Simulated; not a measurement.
# Calculations on B₂H₃OF

Part 1: Relaxation

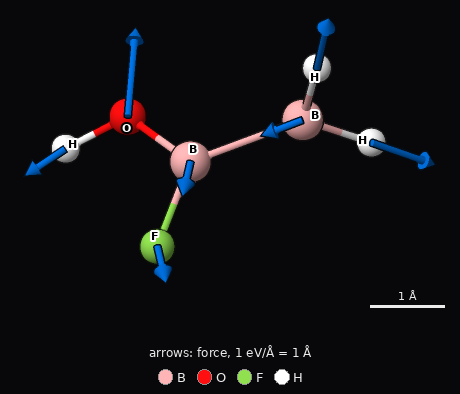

Starting geometry of B₂H₃OF with the computed forces as blue arrows. The picture is a ball-and-stick view, seen at a tilt.

The run was meant to prepare an end point of a later path (torsion) calculation, from a guessed geometry; whether the relaxed structure still is that end point isn't judged here.

The calculation used RKS PBE-D4/def2-SVPD. (no spin polarisation; force threshold 0.015 eV/Å; at most 40 steps)

Question: Is this structure relaxed? If not, where do the atoms go?

Answer: It isn't relaxed: the largest force vector, on the O atom, is 1.46 eV/Å. The final displacements follow the starting forces only in part (cosine between the two patterns 0.85). The energy falls by 0.093 eV in 5 accepted moves (6 points after the start). The largest force component goes from 1.4 to 0.0048 eV/Å. The line search rejected the trial step at point 4 of the run, counted from 0. The largest moves after the best rigid fit, 0.047 Å, are those of H atoms. Largest moves by element: H 0.047 Å, O 0.033 Å, F 0.032 Å, B 0.025 Å. Some distances before and after: B–H 1.169 → 1.214 Å, B–B 1.673 → 1.700 Å, B–O 1.336 → 1.362 Å, H–O 0.961 → 0.976 Å. Among the angles between lasting bonds that change: O–B–F 115.3° → 118.2°, B–O–H 115.8° → 113.3°.

Part 2: Relaxation

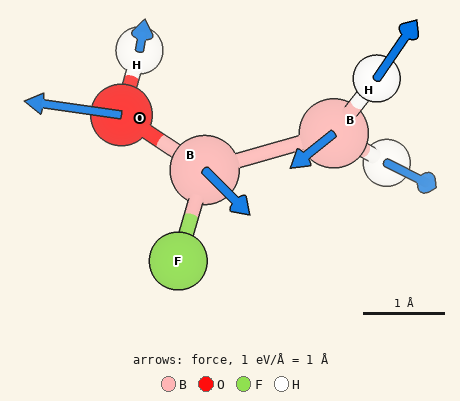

Starting geometry of B₂H₃OF with the computed forces as blue arrows. Style: ball-and-stick. Shown at a tilt.

The run was meant to prepare an end point of a later path (torsion) calculation, from a guessed geometry; whether the relaxed structure still is that end point isn't judged here.

Theory: RKS PBE-D4/def2-SVPD.

The input:
```yaml
crystal:
  periodic: [false, false, false]
  atoms:
    - { symbol: B, position_ang: [-0.73792, 0.97888, -0.15002] }
    - { symbol: B, position_ang: [0.27032, -0.35573, -0.1147] }
    - { symbol: O, position_ang: [0.70297, -0.94335, 1.00481] }
    - { symbol: F, position_ang: [0.70779, -0.9181, -1.2706] }
    - { symbol: H, position_ang: [-1.90116, 0.87269, -0.18402] }
    - { symbol: H, position_ang: [-0.3192, 2.06924, -0.16823] }
    - { symbol: H, position_ang: [0.39939, -0.55066, 1.82719] }
basis:
  gaussian: { orbitals: def2-SVPD }
hamiltonian:
  xc: pbe
  dispersion: d4
relax:
  f_tol: 0.015
  max_steps: 40
```

Launched with:
```bash
dft run input.yaml --threads 2 --pin off --max-ram 3072MiB --backend cpu --events-out ev --progress --plain --runs-dir out
```

Is this structure relaxed? If not, where do the atoms go?

It isn't relaxed: the largest force vector, on O3, is 1.25 eV/Å. The final displacements follow the starting forces only in part (cosine between the two patterns 0.51). H7 moves most after the best rigid fit: 0.081 Å. By element the largest moves are H 0.081 Å, O 0.061 Å, B 0.034 Å, F 0.021 Å. Near-neighbour distances that change, for instance: B1–H5 1.169 → 1.214 Å, B2–O3 1.336 → 1.365 Å, B1–B2 1.673 → 1.700 Å, O3–H7 0.961 → 0.970 Å. Bond angles that change, for instance: B1–B2–O3 124.3° → 127.8°, B1–B2–F4 120.4° → 117.9°. Over 6 geometry steps the energy falls by 8.54 kJ/mol. Largest force component: 1.2 eV/Å at the start, 0.011 eV/Å at the end.

Part 3: Path

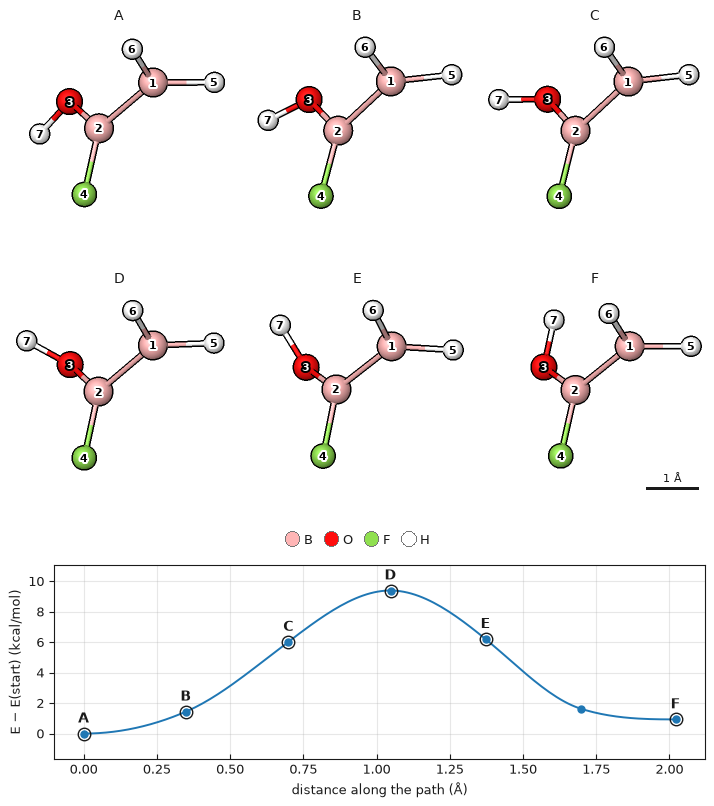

NEB run on B₂H₃OF. Images are numbered from 0 (start) to 6 (end). Frames A to F are images 0, 1, 2, 3, 4, 6. Style: ball-and-stick. Shown from a free direction.

The calculation used RKS PBE-D4/def2-SVPD. Set-up: 5 movable images; climbing image; force threshold 0.05 eV/Å; iteration limit 60; starting path through a guess of the saddle point.

**Describe the mechanism and the energy profile.**

Forward barrier 9.4 kcal/mol, backward barrier 8.5 kcal/mol, with image 3 at the top; the reaction energy is +0.9 kcal/mol. The motion is a rotation about the B2–O3 bond by about 180°. No bond forms or breaks between the ends. Among the angles between lasting bonds that change up to the highest image: B2–O3–H7 113.3° → 122.3°. The band is converged. At the top, the vibrational analysis gives one imaginary mode (590i cm⁻¹), as a transition state must have.

Cost: 39 s on 2 threads of AMD EPYC 9B14 (Zen 4), on a shared host, peak memory 0.2 GiB.
